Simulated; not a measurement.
## Run report: SiH$_{3}$ (charge −1), frequency calculation

System: SiH$_{3}$, charge −1.
Method: wB97M-V/def2-TZVPD, RKS.

The geometry was optimised with wB97M-V/def2-TZVPD. Figures and captions count atoms from 1; the log counts them from 0 in places.

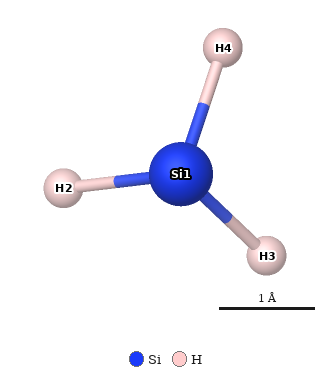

Figure 1. The input geometry (ball-and-stick view, seen on its broad side; atoms are numbered from 1 in the order of the input).

Input file:
```yaml
crystal:
  periodic: [false, false, false]
  atoms:
    - {symbol: Si, position_ang: [0.537852, -0.050520, -0.299916]}
    - {symbol: H, position_ang: [0.424579, 0.619611, 1.081316]}
    - {symbol: H, position_ang: [-0.297371, -1.278112, 0.106446]}
    - {symbol: H, position_ang: [-0.665060, 0.709121, -0.887846]}
basis:
  gaussian: {orbitals: def2-TZVPD}
hamiltonian: {xc: {name: wB97M-V}}
phonons: {temperatures: {t_min: 298.15, t_max: 298.15, t_step: 1}}
total_charge: -1
```

Machine: 1 thread of Arm Neoverse V1, 112 GiB of memory available, shared host.

Launch command:
```bash
dft run molecule.yaml --threads 1 --pin off --max-ram 3480MiB --events-out events.jsonl --progress --plain --runs-dir runs
```

The program's output:
```
Functional definition: wB97M-V
  name "wB97M-V"
  parameter omega = 0.3/bohr
  parameter cx = 0.15
  parameter cx01 = 1.007
  parameter cx10 = 0.259
  parameter css00 = 0.443
  parameter css04 = -1.437
  parameter css10 = -4.535
  parameter css20 = -3.390
  parameter css43 = 4.278
  parameter cos00 = 1.000
  parameter cos10 = 1.358
  parameter cos20 = 2.924
  parameter cos21 = -8.812
  parameter cos60 = -1.390
  parameter cos61 = 9.142
  parameter b = 6.0
  parameter c = 0.01
  gx(w, u) = 1 - cx + cx01*u + cx10*w
  gss(w, u) = css00 + css04*u^4 + css10*w + css20*w^2 + css43*w^4*u^3
  gos(w, u) = cos00 + cos10*w + (cos20 + cos21*u)*w^2 + (cos60 + cos61*u)*w^6
  exchange = spin_sum(e_x_unif_sr(omega)*gx(b97_w, b97_u_x)) + cx*exact_x_sr(omega) + exact_x_lr(omega)
  correlation = spin_sum(e_c_pw_mod_same_spin*gss(b97_w, b97_u_same))
      + integral(e_c_pw_mod_opposite_spin*gos(b97_w_opposite, b97_u_opposite)) + vv10(b, c)
437 factors; their error is unknown
207 factors; integrals over basis functions are off by at most 1.1e-6 eV
mean field evaluation 1: about -7924.9474 eV, gradient 7.5e0 eV
mean field evaluation 2: about -7925.1579 eV, gradient 3.4e0 eV
mean field evaluation 4: about -7925.1934 eV, gradient 2.1e-1 eV
mean field evaluation 8: about -7925.1985 eV, gradient 2.2e-2 eV
mean field evaluation 16: about -7925.1985 eV, gradient 5.8e-5 eV
mean field -7925.19852892 eV, -291.2456740454 hartree, gradient 5.8e-5 eV, S^2 0.000000; 0 other end points of the search recorded, 0 dependent functions left out
the calculation of the forces begins
reference -7925.19857158 eV, -291.2456756131 hartree; 9, 9 occupied and 61, 61 virtual orbitals, 437 factors
these checks for a lower state are left out or cut short: stability, starts, cluster_reference, orbital_swaps, neighbouring_geometries, increment
437 factors; their error is unknown
207 factors; integrals over basis functions are off by at most 1.1e-6 eV
mean field -7925.19848099 eV, -291.2456722838 hartree, gradient 1.3e-6 eV, S^2 0.000000; 0 other end points of the search recorded, 0 dependent functions left out
the calculation of the forces begins
reference -7925.19852363 eV, -291.2456738510 hartree; 9, 9 occupied and 61, 61 virtual orbitals, 437 factors
these checks for a lower state are left out or cut short: stability, starts, cluster_reference, orbital_swaps, neighbouring_geometries, increment
437 factors; their error is unknown
207 factors; integrals over basis functions are off by at most 1.1e-6 eV
mean field -7925.19848066 eV, -291.2456722719 hartree, gradient 2.5e-6 eV, S^2 0.000000; 0 other end points of the search recorded, 0 dependent functions left out
the calculation of the forces begins
reference -7925.19852334 eV, -291.2456738401 hartree; 9, 9 occupied and 61, 61 virtual orbitals, 437 factors
these checks for a lower state are left out or cut short: stability, starts, cluster_reference, orbital_swaps, neighbouring_geometries, increment
437 factors; their error is unknown
207 factors; integrals over basis functions are off by at most 1.1e-6 eV
mean field evaluation 32: about -7925.1985 eV, gradient 8.8e-2 eV
mean field -7925.19848123 eV, -291.2456722926 hartree, gradient 1.8e-6 eV, S^2 0.000000; 0 other end points of the search recorded, 0 dependent functions left out
the calculation of the forces begins
reference -7925.19852386 eV, -291.2456738594 hartree; 9, 9 occupied and 61, 61 virtual orbitals, 437 factors
these checks for a lower state are left out or cut short: stability, starts, cluster_reference, orbital_swaps, neighbouring_geometries, increment
437 factors; their error is unknown
207 factors; integrals over basis functions are off by at most 1.1e-6 eV
mean field -7925.19848105 eV, -291.2456722863 hartree, gradient 2.8e-6 eV, S^2 0.000000; 0 other end points of the search recorded, 0 dependent functions left out
the calculation of the forces begins
reference -7925.19852374 eV, -291.2456738549 hartree; 9, 9 occupied and 61, 61 virtual orbitals, 437 factors
these checks for a lower state are left out or cut short: stability, starts, cluster_reference, orbital_swaps, neighbouring_geometries, increment
437 factors; their error is unknown
207 factors; integrals over basis functions are off by at most 1.1e-6 eV
mean field -7925.19852429 eV, -291.2456738753 hartree, gradient 9.7e-7 eV, S^2 0.000000; 0 other end points of the search recorded, 0 dependent functions left out
the calculation of the forces begins
reference -7925.19856696 eV, -291.2456754432 hartree; 9, 9 occupied and 61, 61 virtual orbitals, 437 factors
these checks for a lower state are left out or cut short: stability, starts, cluster_reference, orbital_swaps, neighbouring_geometries, increment
437 factors; their error is unknown
207 factors; integrals over basis functions are off by at most 1.1e-6 eV
mean field -7925.19852447 eV, -291.2456738818 hartree, gradient 1.5e-6 eV, S^2 0.000000; 0 other end points of the search recorded, 0 dependent functions left out
the calculation of the forces begins
reference -7925.19856712 eV, -291.2456754493 hartree; 9, 9 occupied and 61, 61 virtual orbitals, 437 factors
these checks for a lower state are left out or cut short: stability, starts, cluster_reference, orbital_swaps, neighbouring_geometries, increment
437 factors; their error is unknown
207 factors; integrals over basis functions are off by at most 1.1e-6 eV
mean field -7925.19851653 eV, -291.2456735901 hartree, gradient 1.1e-6 eV, S^2 0.000000; 0 other end points of the search recorded, 0 dependent functions left out
the calculation of the forces begins
reference -7925.19855919 eV, -291.2456751576 hartree; 9, 9 occupied and 61, 61 virtual orbitals, 437 factors
these checks for a lower state are left out or cut short: stability, starts, cluster_reference, orbital_swaps, neighbouring_geometries, increment
437 factors; their error is unknown
207 factors; integrals over basis functions are off by at most 1.1e-6 eV
mean field evaluation 64: about -7925.1985 eV, gradient 1.2e-4 eV
mean field -7925.19851666 eV, -291.2456735947 hartree, gradient 1.0e-6 eV, S^2 0.000000; 0 other end points of the search recorded, 0 dependent functions left out
the calculation of the forces begins
reference -7925.19855933 eV, -291.2456751627 hartree; 9, 9 occupied and 61, 61 virtual orbitals, 437 factors
these checks for a lower state are left out or cut short: stability, starts, cluster_reference, orbital_swaps, neighbouring_geometries, increment
437 factors; their error is unknown
207 factors; integrals over basis functions are off by at most 1.1e-6 eV
mean field -7925.19849506 eV, -291.2456728010 hartree, gradient 1.7e-6 eV, S^2 0.000000; 0 other end points of the search recorded, 0 dependent functions left out
the calculation of the forces begins
reference -7925.19853770 eV, -291.2456743681 hartree; 9, 9 occupied and 61, 61 virtual orbitals, 437 factors
these checks for a lower state are left out or cut short: stability, starts, cluster_reference, orbital_swaps, neighbouring_geometries, increment
437 factors; their error is unknown
207 factors; integrals over basis functions are off by at most 1.1e-6 eV
mean field -7925.19849488 eV, -291.2456727943 hartree, gradient 1.6e-6 eV, S^2 0.000000; 0 other end points of the search recorded, 0 dependent functions left out
the calculation of the forces begins
reference -7925.19853755 eV, -291.2456743626 hartree; 9, 9 occupied and 61, 61 virtual orbitals, 437 factors
these checks for a lower state are left out or cut short: stability, starts, cluster_reference, orbital_swaps, neighbouring_geometries, increment
437 factors; their error is unknown
207 factors; integrals over basis functions are off by at most 1.1e-6 eV
mean field -7925.19851162 eV, -291.2456734096 hartree, gradient 1.0e-6 eV, S^2 0.000000; 0 other end points of the search recorded, 0 dependent functions left out
the calculation of the forces begins
reference -7925.19855427 eV, -291.2456749771 hartree; 9, 9 occupied and 61, 61 virtual orbitals, 437 factors
these checks for a lower state are left out or cut short: stability, starts, cluster_reference, orbital_swaps, neighbouring_geometries, increment
437 factors; their error is unknown
207 factors; integrals over basis functions are off by at most 1.1e-6 eV
mean field -7925.19851182 eV, -291.2456734169 hartree, gradient 1.4e-6 eV, S^2 0.000000; 0 other end points of the search recorded, 0 dependent functions left out
the calculation of the forces begins
reference -7925.19855449 eV, -291.2456749849 hartree; 9, 9 occupied and 61, 61 virtual orbitals, 437 factors
these checks for a lower state are left out or cut short: stability, starts, cluster_reference, orbital_swaps, neighbouring_geometries, increment
437 factors; their error is unknown
207 factors; integrals over basis functions are off by at most 1.1e-6 eV
mean field evaluation 96: about -7925.1985 eV, gradient 1.2e-4 eV
mean field -7925.19851216 eV, -291.2456734293 hartree, gradient 1.1e-6 eV, S^2 0.000000; 0 other end points of the search recorded, 0 dependent functions left out
the calculation of the forces begins
reference -7925.19855483 eV, -291.2456749975 hartree; 9, 9 occupied and 61, 61 virtual orbitals, 437 factors
these checks for a lower state are left out or cut short: stability, starts, cluster_reference, orbital_swaps, neighbouring_geometries, increment
437 factors; their error is unknown
207 factors; integrals over basis functions are off by at most 1.1e-6 eV
mean field -7925.19851207 eV, -291.2456734261 hartree, gradient 1.4e-6 eV, S^2 0.000000; 0 other end points of the search recorded, 0 dependent functions left out
the calculation of the forces begins
reference -7925.19855472 eV, -291.2456749934 hartree; 9, 9 occupied and 61, 61 virtual orbitals, 437 factors
Total energy: -7925.19857158 eV, -291.2456756131 hartree
Atom 0 at     0.537852    -0.050520    -0.299916 Å, force     0.000016     0.000020    -0.000051 eV/Å
Atom 1 at     0.424579     0.619611     1.081316 Å, force    -0.000032    -0.000027    -0.000008 eV/Å
Atom 2 at    -0.297371    -1.278112     0.106446 Å, force    -0.000009     0.000034     0.000024 eV/Å
Atom 3 at    -0.665060     0.709121    -0.887846 Å, force     0.000024    -0.000027     0.000035 eV/Å
Dipole moment:    -0.047108     0.004425     0.026271 e Å
Vibrations: 892.64 963.63 963.66 1902.45 1902.46 1927.05 cm⁻¹, zero-point energy 0.530150 eV
```

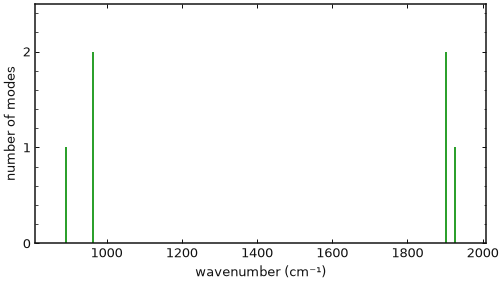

Figure 2. Harmonic vibrational wavenumbers from the force constants; neighbouring modes closer than 5 cm⁻¹ are counted in one stick. 6 modes from 893 to 1927 cm⁻¹, none imaginary.

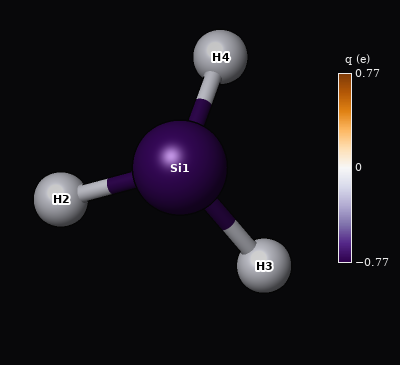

Figure 3. Mulliken charges, as the colour of each atom (ball-and-stick view, seen on its broad side; atoms are numbered from 1 in the order of the input). By element: Si −0.74 and H −0.09 e.

Summary:

| quantity | value |
| --- | --- |
| outcome | converged |
| total energy | −291.245676 hartree |
| basis functions | 70 |
| largest force | 0.000 eV/Å |
| zero-point energy | 0.019483 hartree |
| wavenumbers, lowest and highest | 893 and 1927 cm⁻¹ |
| wall time | 34 s |
| peak memory | 0.13 GiB |
